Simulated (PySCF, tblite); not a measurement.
**C₅H₁₆GeN₂: geometry, infrared bands and NMR shifts**

What infrared bands and NMR shifts should C₅H₁₆GeN₂ (`C[N](C)[GeH]([CH3])[N](C)C`) show?

Programs: tblite 0.8.0 and PySCF 2.14.0, with density-fitted response routines of our own. Each step states its level of theory. These are calculated values for one molecule in the gas phase, unless marked as measured. Atoms count from 0, in the outputs and in this text.

## (1) The molecule as given

24 atoms, charge 0, multiplicity 1; geometry from: force field or distance geometry start.

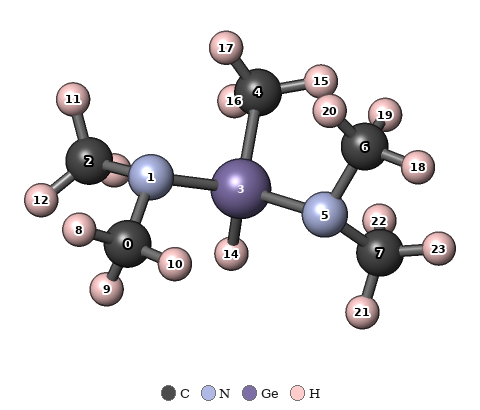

The starting geometry (carbon dark grey, nitrogen light blue, germanium purple, hydrogen pink), atoms numbered; sticks join atoms by distance.

## (2) Geometry optimisation with GFN2-xTB

The job: settings as JSON, then the geometry in Å.

```
{"job": {"kind": "relax", "xc": "GFN2-xTB", "basis": "xTB"}, "charge": 0, "multiplicity": 1}
C      2.088400    -1.145200    -1.111400
N      1.537400     0.134400    -0.741000
C      2.612900     0.875700    -0.058500
Ge     0.096600     0.053700     0.413900
C     -0.422900     1.895300     0.796300
N     -1.339300    -0.935000    -0.266000
C     -2.260900    -0.094700    -1.024400
C     -2.112700    -1.394300     0.884000
H      2.826600    -1.031600    -1.942100
H      2.629400    -1.605900    -0.279600
H      1.291400    -1.816200    -1.523900
H      2.702900     1.903200    -0.470800
H      3.546300     0.313500    -0.055700
H      2.280200     1.004900     0.994800
H      0.527300    -0.614100     1.766500
H     -1.532900     1.923000     0.871100
H      0.079900     2.160100     1.750700
H     -0.048700     2.504700    -0.062500
H     -3.147000    -0.731300    -1.265600
H     -2.643800     0.680000    -0.307000
H     -1.813200     0.348300    -1.915000
H     -1.618000    -2.252500     1.360000
H     -2.130300    -0.539500     1.617800
H     -3.161300    -1.616700     0.575900
```

Run with:

```console
$ OMP_NUM_THREADS=1 python probes_run.py task.json out
```

This one command runs all jobs of the session in turn.

Output:

```text
step      E/eV     max force
  0    -723.36262    1.693
  1    -723.54591    0.740
  2    -723.66179    0.564
  3    -723.72089    0.512
  4    -723.78031    0.439
  5    -723.81096    0.386
  6    -723.84639    0.618
  7    -723.88789    0.619
  8    -723.93190    0.422
  9    -723.96480    0.398
 10    -723.98358    0.261
 11    -723.99274    0.220
 12    -724.00001    0.209
 13    -724.00654    0.170
 14    -724.01301    0.190
 15    -724.02195    0.250
 16    -724.03438    0.362
 17    -724.04848    0.316
 18    -724.06118    0.216
 19    -724.07150    0.235
 20    -724.08183    0.287
 21    -724.09411    0.314
 22    -724.10506    0.229
 23    -724.11378    0.205
 24    -724.12363    0.204
 25    -724.13381    0.224
 26    -724.14244    0.231
 27    -724.15180    0.223
 28    -724.16343    0.260
 29    -724.17843    0.243
 30    -724.19659    0.297
 31    -724.21510    0.307
 32    -724.22754    0.315
 33    -724.24130    0.248
 34    -724.25004    0.173
 35    -724.25767    0.199
 36    -724.26275    0.230
 37    -724.27125    0.255
 38    -724.27873    0.233
 39    -724.28734    0.233
 40    -724.29451    0.231
 41    -724.30141    0.248
 42    -724.30628    0.257
 43    -724.31192    0.231
 44    -724.31674    0.176
 45    -724.32377    0.191
 46    -724.32683    0.191
 47    -724.33309    0.167
 48    -724.33704    0.185
 49    -724.34036    0.194
 50    -724.34408    0.166
 51    -724.34763    0.124
 52    -724.35035    0.102
 53    -724.35260    0.091
 54    -724.35510    0.092
 55    -724.35777    0.122
 56    -724.36062    0.121
 57    -724.36361    0.109
 58    -724.36618    0.097
 59    -724.36900    0.120
 60    -724.37241    0.179
 61    -724.37753    0.211
 62    -724.38300    0.183
 63    -724.38887    0.130
 64    -724.39402    0.128
 65    -724.39837    0.199
 66    -724.40272    0.198
 67    -724.40743    0.156
 68    -724.41245    0.125
 69    -724.41526    0.117
 70    -724.41951    0.107
 71    -724.42274    0.102
 72    -724.42511    0.129
 73    -724.42724    0.166
 74    -724.42964    0.132
 75    -724.43329    0.092
 76    -724.43458    0.086
 77    -724.43607    0.080
 78    -724.43699    0.059
 79    -724.43787    0.058
 80    -724.43868    0.060
 81    -724.43972    0.079
 82    -724.44112    0.112
 83    -724.44280    0.141
 84    -724.44495    0.127
 85    -724.44703    0.092
 86    -724.44889    0.089
 87    -724.45013    0.092
 88    -724.45115    0.068
 89    -724.45171    0.060
 90    -724.45223    0.054
 91    -724.45281    0.071
 92    -724.45367    0.074
 93    -724.45458    0.072
 94    -724.45566    0.088
 95    -724.45675    0.084
 96    -724.45770    0.066
 97    -724.45835    0.046
 98    -724.45874    0.029
 99    -724.45896    0.026
100    -724.45910    0.027
101    -724.45922    0.018
102    -724.45932    0.020
103    -724.45943    0.019
104    -724.45954    0.027
105    -724.45966    0.023
106    -724.45979    0.024
107    -724.45996    0.027
108    -724.46019    0.044
109    -724.46048    0.058
110    -724.46079    0.048
111    -724.46108    0.035
112    -724.46131    0.032
113    -724.46150    0.039
114    -724.46165    0.038
115    -724.46179    0.026
116    -724.46193    0.027
117    -724.46210    0.034
118    -724.46233    0.049
119    -724.46262    0.050
120    -724.46299    0.036
121    -724.46342    0.037
122    -724.46383    0.036
123    -724.46418    0.039
124    -724.46444    0.032
125    -724.46466    0.037
126    -724.46490    0.035
127    -724.46516    0.030
128    -724.46539    0.033
129    -724.46557    0.028
130    -724.46571    0.025
131    -724.46585    0.026
132    -724.46601    0.023
133    -724.46618    0.024
134    -724.46633    0.026
135    -724.46645    0.020
136    -724.46659    0.023
137    -724.46677    0.025
138    -724.46698    0.028
139    -724.46717    0.022
140    -724.46730    0.025
141    -724.46743    0.029
142    -724.46764    0.029
143    -724.46796    0.035
144    -724.46830    0.037
145    -724.46860    0.037
146    -724.46886    0.034
147    -724.46913    0.036
148    -724.46941    0.036
149    -724.46968    0.035
150    -724.46992    0.027
151    -724.47014    0.028
152    -724.47034    0.038
153    -724.47050    0.028
154    -724.47059    0.016
155    -724.47064    0.013
156    -724.47070    0.014
157    -724.47075    0.021
158    -724.47077    0.017
159    -724.47080    0.010
```

Along the way: (not every step is listed)

```csv
step,energy from step 0 (eV),largest force (eV/Å)
0,0.0000,1.6931
1,-0.1833,0.7403
2,-0.2992,0.5639
3,-0.3583,0.5124
4,-0.4177,0.4387
5,-0.4483,0.3865
6,-0.4838,0.6180
7,-0.5253,0.6189
8,-0.5693,0.4224
22,-0.7424,0.2290
36,-0.9001,0.2303
50,-0.9815,0.1662
64,-1.0314,0.1285
78,-1.0744,0.0591
92,-1.0910,0.0743
106,-1.0972,0.0242
120,-1.1004,0.0360
134,-1.1037,0.0262
148,-1.1068,0.0357
154,-1.1080,0.0164
155,-1.1080,0.0132
156,-1.1081,0.0145
157,-1.1081,0.0212
158,-1.1082,0.0172
159,-1.1082,0.0098
```

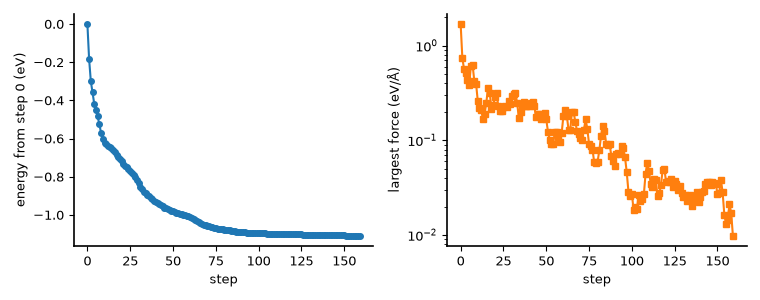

Energy and force, step by step.

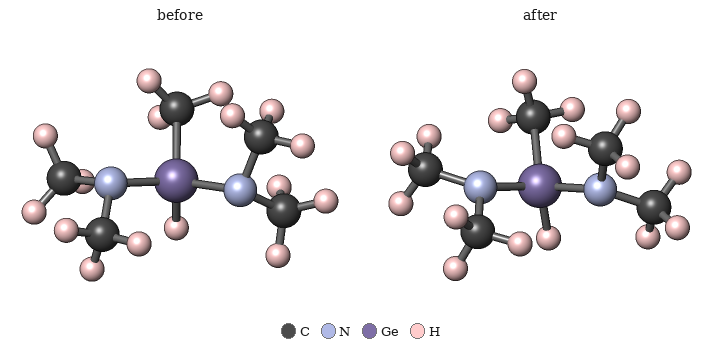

Before and after, at one scale.

Distances of close pairs at the start and the end, largest changes first:

```csv
bond,before (Å),after (Å),change (Å)
Ge3–C4,1.951,1.991,+0.040
Ge3–H14,1.569,1.533,-0.036
Ge3–N5,1.871,1.838,-0.033
C0–H10,1.121,1.088,-0.033
C4–H17,1.118,1.087,-0.031
C7–H22,1.127,1.099,-0.028
N1–C2,1.474,1.446,-0.028
C4–H15,1.113,1.086,-0.027
```

The final coordinates are the input of the step that follows.

## (3) Harmonic vibrations with GFN2-xTB

The job: settings as JSON, then the geometry in Å.

```
{"job": {"kind": "ir", "xc": "GFN2-xTB", "basis": "xTB"}, "charge": 0, "multiplicity": 1}
C      1.742758    -1.159288    -1.090705
N      1.394255     0.097175    -0.461850
C      2.524069     0.997141    -0.402784
Ge     0.107746     0.091621     0.851823
C     -0.213178     1.978795     1.400473
N     -1.295223    -0.774145     0.038917
C     -1.792918    -0.270299    -1.220968
C     -2.341688    -1.367857     0.836514
H      2.064268    -0.978335    -2.120655
H      2.556676    -1.676244    -0.566159
H      0.865765    -1.803018    -1.101136
H      2.864063     1.225818    -1.417744
H      3.372934     0.571681     0.148531
H      2.227803     1.925284     0.080495
H      0.371088    -0.816024     2.058975
H     -1.124588     2.038902     1.988597
H      0.601447     2.371629     1.999697
H     -0.331545     2.602857     0.518528
H     -2.201724    -1.093573    -1.815242
H     -2.586781     0.477589    -1.088317
H     -0.969210     0.183724    -1.768631
H     -1.924959    -1.703497     1.785300
H     -3.162973    -0.668032     1.042686
H     -2.759821    -2.232143     0.311210
```

Output:

```text
mode    cm-1     km/mol
  1      47.1      0.48
  2      61.3      0.16
  3      89.6      0.60
  4     112.8      0.34
  5     130.0      0.31
  6     147.9      1.45
  7     179.4      6.89
  8     195.1     11.11
  9     225.7      0.10
 10     234.8      0.09
 11     268.3      0.72
 12     278.7      6.19
 13     281.8     16.71
 14     290.9      2.29
 15     332.0     17.54
 16     333.1     13.73
 17     506.0     17.34
 18     523.8     39.51
 19     553.4     44.78
 20     584.8    172.79
 21     668.1    100.72
 22     764.3    136.15
 23     787.7    111.80
 24     975.1    153.51
 25     982.6     25.40
 26    1052.4      2.03
 27    1054.0      0.38
 28    1093.9      1.19
 29    1096.0      0.80
 30    1130.5      2.45
 31    1132.0      6.84
 32    1190.7     48.77
 33    1198.5     41.81
 34    1240.8     20.21
 35    1242.8     15.15
 36    1307.9      7.03
 37    1409.4      1.02
 38    1411.2      0.74
 39    1419.2      0.67
 40    1421.2      2.86
 41    1456.7      0.90
 42    1464.3      0.70
 43    1471.8      0.58
 44    1478.1      1.14
 45    1482.4      6.02
 46    1484.4      3.62
 47    1502.6      7.18
 48    1505.3      9.79
 49    1512.2      2.88
 50    1512.6      0.05
 51    1757.5    497.31
 52    2860.2      9.89
 53    2861.0    159.87
 54    2870.4     78.48
 55    2875.4     88.26
 56    2930.7     15.01
 57    2934.7    144.54
 58    2935.0     33.07
 59    2940.4    122.26
 60    2997.1     37.86
 61    3010.2     24.03
 62    3016.0     20.19
 63    3017.5     20.29
 64    3021.7     37.91
 65    3024.3     21.51
 66    3036.3     22.96
```

The strongest bands and the atoms that carry them (share of the mass-weighted mode):

```csv
cm⁻¹,km/mol,atoms
585,172.8,H14 78 %
764,136.2,"H16 38 %, H15 32 %, C4 16 %"
788,111.8,"H17 38 %, H15 18 %, H14 18 %, C4 16 %"
975,153.5,"N5 12 %, C7 12 %, C6 12 %, N1 11 %"
1758,497.3,H14 98 %
2861,159.9,"H19 46 %, H22 41 %"
2935,144.5,"H11 38 %, H23 27 %, H18 21 %"
2940,122.3,"H8 75 %, H11 12 %"
```

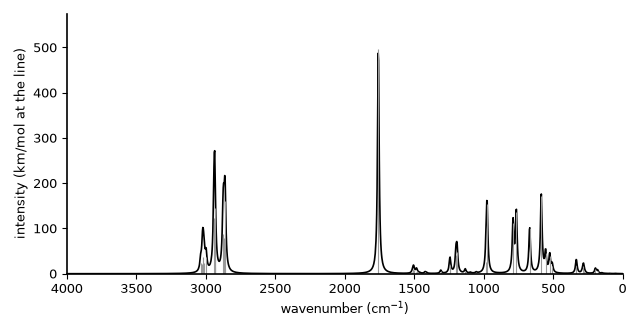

The infrared spectrum from these modes, unscaled. Lines are broadened to a width of 14 cm⁻¹ (Lorentzian).

## (4) NMR shieldings: PBE0/pcSseg-1

The job, as its differences from that of step 3:

```diff
@@ -1,2 +1,2 @@
-{"job": {"kind": "ir", "xc": "GFN2-xTB", "basis": "xTB"}, "charge": 0, "multiplicity": 1}
+{"job": {"kind": "nmr", "xc": "PBE0", "basis": "pcSseg-1"}, "charge": 0, "multiplicity": 1}
 C      1.742758    -1.159288    -1.090705
```

Method: GIAO PBE0/pcSseg-1 NMR shielding, non-relativistic, gas phase.

Output:

```text
coarse grid: 83112 points
cycle   1  E = -2385.6681086586  dE = -1.083e-01  |g| = 9.823e-01  |ddm| = 4.240e+00
cycle   2  E = -2385.6025593665  dE =  6.555e-02  |g| = 1.108e+00  |ddm| = 1.349e+00
cycle   3  E = -2385.7691549799  dE = -1.666e-01  |g| = 1.565e-01  |ddm| = 8.897e-01
cycle   4  E = -2385.7733267838  dE = -4.172e-03  |g| = 6.618e-02  |ddm| = 1.658e-01
cycle   5  E = -2385.7741560590  dE = -8.293e-04  |g| = 8.819e-03  |ddm| = 6.073e-02
cycle   6  E = -2385.7741751596  dE = -1.910e-05  |g| = 1.697e-03  |ddm| = 1.208e-02
cycle   7  E = -2385.7741758280  dE = -6.684e-07  |g| = 5.700e-04  |ddm| = 2.111e-03
final grid: 177016 points
cycle   8  E = -2385.7742203072  dE = -8.982e-08  |g| = 7.379e-04  |ddm| = 2.732e-03
cycle   9  E = -2385.7742201862  dE =  1.210e-07  |g| = 1.035e-03  |ddm| = 1.506e-03
cycle  10  E = -2385.7742204366  dE = -2.504e-07  |g| = 1.190e-04  |ddm| = 9.274e-04
cycle  11  E = -2385.7742204396  dE = -2.940e-09  |g| = 9.589e-06  |ddm| = 9.279e-05
cycle  12  E = -2385.7742204396  dE = -1.728e-11  |g| = 4.892e-06  |ddm| = 1.536e-05
converged SCF energy = -2385.7742204396

GIAO shielding tensors (ppm)
atom      isotropic    diamagn.    paramagn.     s11        s22        s33       span
  0 C      145.616     246.852    -101.236    119.286    131.393    186.168     66.882
  1 N      236.073     331.718     -95.645    202.602    236.678    268.939     66.337
  2 C      145.415     244.705     -99.290    120.376    130.279    185.591     65.215
  3 Ge    1290.192    2760.266   -1470.073   1208.051   1292.112   1370.414    162.363
  4 C      190.898     253.867     -62.969    185.395    189.949    197.351     11.956
  5 N      239.609     332.020     -92.411    207.006    244.343    267.479     60.473
  6 C      147.048     247.961    -100.913    120.811    134.518    185.815     65.004
  7 C      144.539     244.364     -99.824    118.833    129.101    185.685     66.852
  8 H       29.322      30.869      -1.547     24.816     26.414     36.735     11.918
  9 H       29.470      30.521      -1.051     24.690     26.656     37.064     12.374
 10 H       28.326      32.757      -4.432     21.974     29.398     33.607     11.633
 11 H       29.107      29.708      -0.601     24.323     26.304     36.694     12.372
 12 H       29.335      29.329       0.007     24.436     26.630     36.940     12.504
 13 H       28.964      31.563      -2.599     22.656     29.342     34.893     12.237
 14 H       26.682      32.290      -5.608     20.667     21.637     37.743     17.076
 15 H       31.567      31.290       0.277     26.026     29.234     39.442     13.416
 16 H       31.406      30.975       0.431     26.012     28.826     39.381     13.369
 17 H       31.458      32.972      -1.514     26.802     29.026     38.545     11.743
 18 H       29.322      31.089      -1.767     24.788     26.319     36.859     12.071
 19 H       29.501      31.624      -2.123     24.343     27.395     36.765     12.422
 20 H       28.463      33.606      -5.143     22.706     29.095     33.588     10.882
 21 H       28.837      30.639      -1.802     23.780     27.099     35.633     11.853
 22 H       29.337      29.540      -0.204     23.982     27.313     36.715     12.733
 23 H       29.030      29.203      -0.173     23.893     26.304     36.893     13.000
```

Wall time 2.1 min (1 thread of Arm Neoverse N1, shared host); peak memory 1.1 GiB.

Shifts follow as δ = σ(reference) − σ, with reference shieldings (ppm) from runs at the same level and on the same kind of geometry: 1H TMS 31.72, 13C TMS 186.9, 15N NH3 267.7, 73Ge GeMe4 1331. The references are single molecules in the gas phase, so shifts against H2O, NH3, PH3, H3PO4 or CFCl3 are not on the usual liquid scales and can be off by tens of ppm. Atoms listed in one row are averaged.

```csv
atoms,environment,σ (ppm),δ (ppm)
"C0, C2, C6, C7",methyl carbon bonded to N,145.7,41.3
C4,methyl carbon bonded to Ge,190.9,-4.0
H14,"hydrogen on a germanium bonded to C, 2 N",26.68,5.04
"H8, H9, H10, H11, H12 and 7 more",hydrogen on a methyl carbon bonded to N,29.08,2.63
"H15, H16, H17",hydrogen on a methyl carbon bonded to Ge,31.48,0.24
"N1, N5","nitrogen bonded to 2 C, Ge",237.8,29.9
Ge3,"germanium bonded to C, 2 N, H",1290,41
```

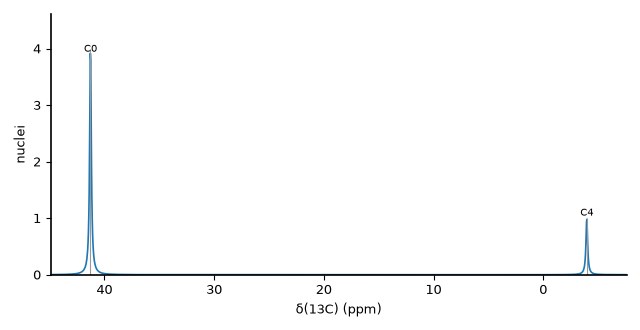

13C lines at the computed shifts, without couplings. Lines are broadened to a width of 0.18 ppm (Lorentzian).

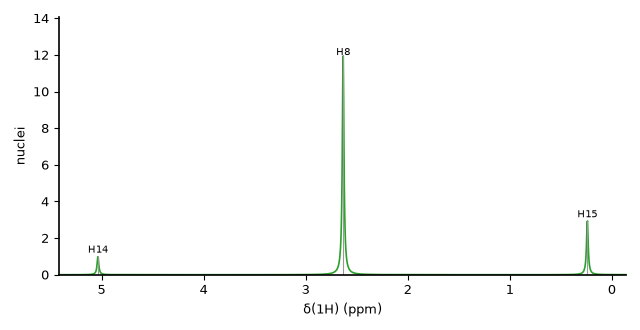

1H lines at the computed shifts, without couplings. Lines are broadened to a width of 0.02 ppm (Lorentzian).

The run also stored atomic charges by several schemes (e):

```csv
atoms,Mulliken,IAO,Hirshfeld,ESP fit
"C0, C2, C6, C7",-0.07,-0.30,-0.08,-0.30
"N1, N5",-0.88,-0.47,-0.17,-0.24
Ge3,0.99,0.97,0.45,0.81
C4,-0.57,-0.70,-0.21,-0.70
```

IAO charges:

C0 -0.30; N1 -0.47; C2 -0.29; Ge3 0.97; C4 -0.70; N5 -0.47; C6 -0.30; C7 -0.30; H8 0.13; H9 0.11; H10 0.15; H11 0.13; H12 0.11; H13 0.14; H14 -0.14; H15 0.16; H16 0.15; H17 0.15; H18 0.13; H19 0.11; H20 0.15; H21 0.14; H22 0.11; H23 0.13

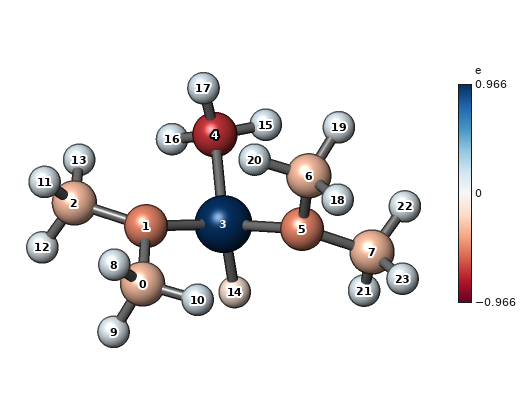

IAO charges, as colours on the atoms.

Mayer bond orders: C0–N1 0.96, N1–C2 0.98, N1–Ge3 0.81, Ge3–C4 0.98, Ge3–N5 0.82, N5–C6 0.96, N5–C7 0.98.

The fields below are evaluated on a grid from the run's orbitals.

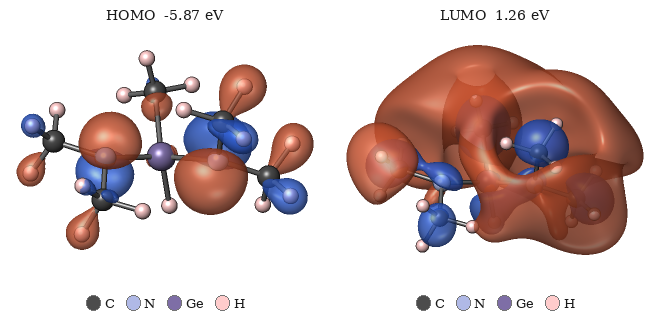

PBE0/pcSseg-1 orbitals near the gap, drawn at the value that encloses 70 % of each; the two colours are the two signs.

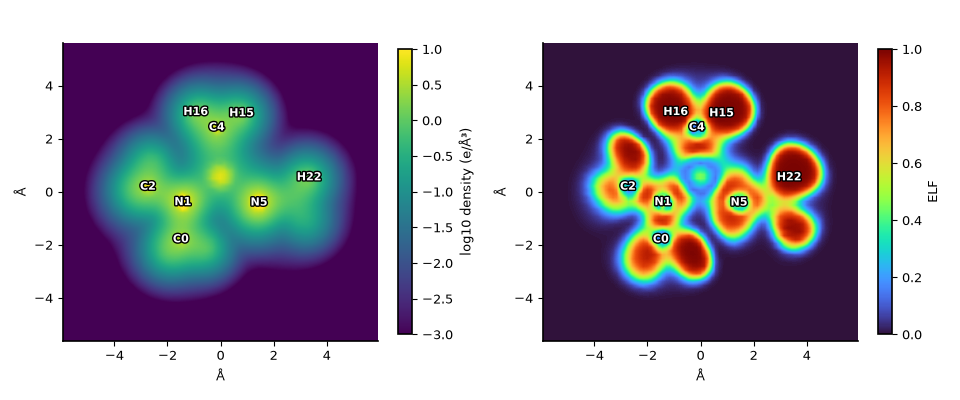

Density (left) and ELF (right) in a plane through or near 8 of the atoms.

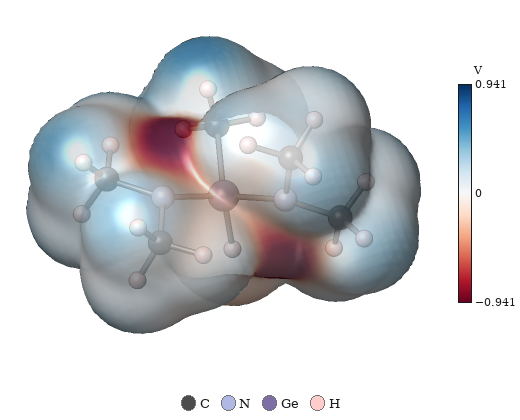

The potential that a unit positive charge feels on the 0.002 e/bohr³ surface, from -0.94 V near N5 to 0.71 V near H16.

## (5) What came out

| quantity | value |
| --- | --- |
| strongest single infrared mode (GFN2-xTB) | 1758 cm⁻¹, 497 km/mol |
| zero-point energy (GFN2-xTB) | 127.1 kcal/mol |
| 13C shifts against TMS (PBE0/pcSseg-1, means over atoms taken as alike) | 41.3, -4.0 ppm |
| 1H shifts against TMS (PBE0/pcSseg-1, means over atoms taken as alike) | 5.04, 2.63, 0.24 ppm |
| 15N shifts against NH3 (PBE0/pcSseg-1, means over atoms taken as alike) | 29.9 ppm |
| 73Ge shifts against GeMe4 (PBE0/pcSseg-1) | 41 ppm |
| surface potential, least and greatest | -0.94 V and 0.71 V |

In words: The optimisation took 159 steps and gained 1.108 eV; among the close pairs (by a distance rule), Ge3–C4 changed most, from 1.951 to 1.991 Å. No mode is imaginary among the 66: a minimum at this level. The strongest single mode, at 1758 cm⁻¹, moves mainly H14. GFN2-xTB is a fitted tight-binding method: band positions and strengths are rough. Its intensities can rank the bands wrongly. The most deshielded carbon is C0, C2, C6, C7 (mean) (methyl carbon bonded to N), at 41.3 ppm: deshielded by the electronegative neighbour. At PBE0/pcSseg-1: The widest tensor belongs to Ge3: span 162 ppm, with a paramagnetic part of -1470 ppm. Spin-orbit coupling is left out, which matters for shieldings and couplings at and beside the heavy atoms.
